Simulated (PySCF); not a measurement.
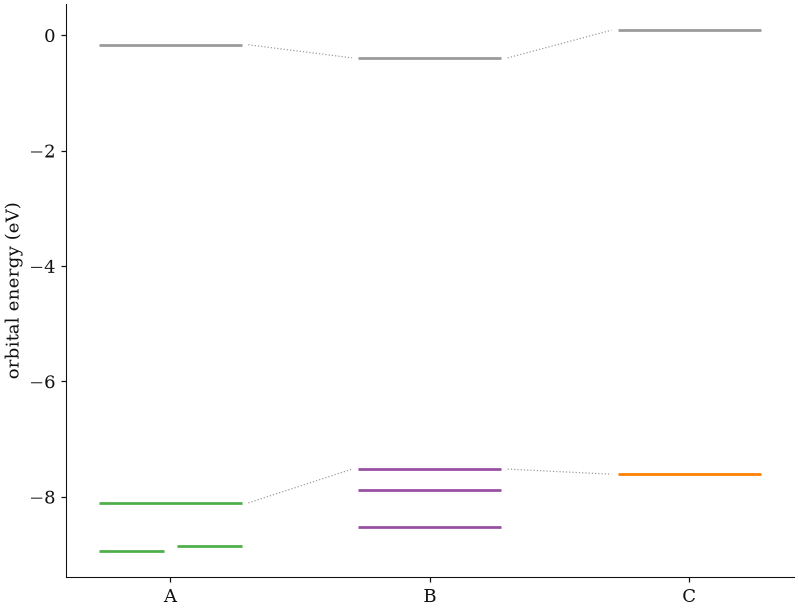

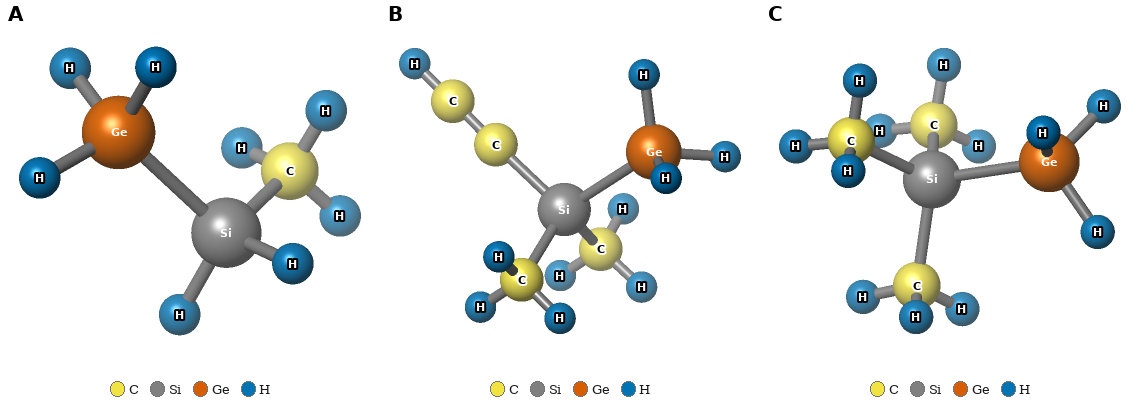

Related molecules: A is CH₈GeSi, SMILES C[SiH2][GeH3], singlet; B is C₄H₁₀GeSi, SMILES C#C[Si](C)(C)[GeH3], singlet; C is C₃H₁₂GeSi, SMILES C[Si](C)(C)[GeH3], singlet. Frontier orbital energies, B3LYP/def2-SVPD, PySCF 2.14.0, at a GFN2-xTB geometry (no frequency check); drawn are at most three filled levels and, in grey, the LUMO with any level within 0.03 eV of it; dotted lines join the HOMOs and the LUMOs.

### What does the change do to the frontier levels?

From A to B the HOMO rises by 0.59 eV and the LUMO falls by 0.23 eV, so the separation goes from 7.94 to 7.13 eV. From A to C the HOMO rises by 0.50 eV and the LUMO rises by 0.25 eV, so the separation goes from 7.94 to 7.70 eV.

Caveats, for all or some of the runs: empty levels above zero depend strongly on the basis; the tight-binding geometry is rougher than a DFT one and adds to the error.

Cost: 3 timed runs behind this (TDDFT B3LYP/def2-SVPD; inputs of 11 to 17 atoms) took 25 to 90 s of wall time each, on one thread of Arm Neoverse N1. The hosts were shared with other jobs.
